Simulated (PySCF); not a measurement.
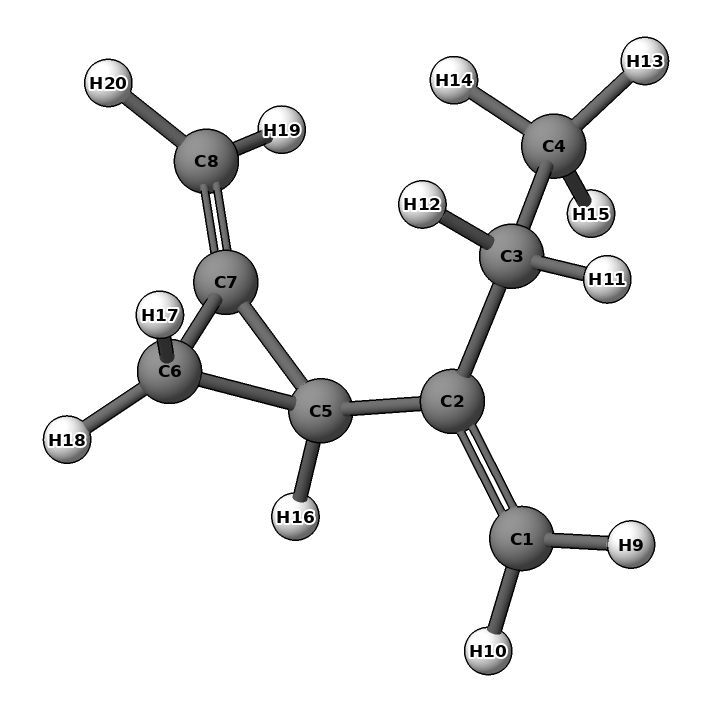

The questions are on isotropic NMR shieldings of the H atoms. Geometry: a frame of a GFN2-xTB molecular-dynamics simulation, not a minimum. Method: GIAO PBE0/pcSseg-1 NMR shielding, non-relativistic, gas phase (PySCF 2.14.0).

### Which H atom is the most shielded (lowest chemical shift)?

H17 (31.21 ppm).

### Which H atom is the least shielded (highest chemical shift)?

H20 (25.54 ppm).

### How wide is the range of H shifts?

5.67 ppm.

Give the isotropic NMR shieldings of the H atoms atom by atom.

```tsv
atom	σ (ppm)
H9	25.72
H10	25.82
H11	29.67
H12	30.04
H13	30.74
H14	30.30
H15	30.45
H16	28.05
H17	31.21
H18	30.81
H19	26.25
H20	25.54
```

Run time: the PBE0/pcSseg-1 NMR shielding run behind this (20 atoms in its input) took 97 s of wall time on one thread (processor not recorded).
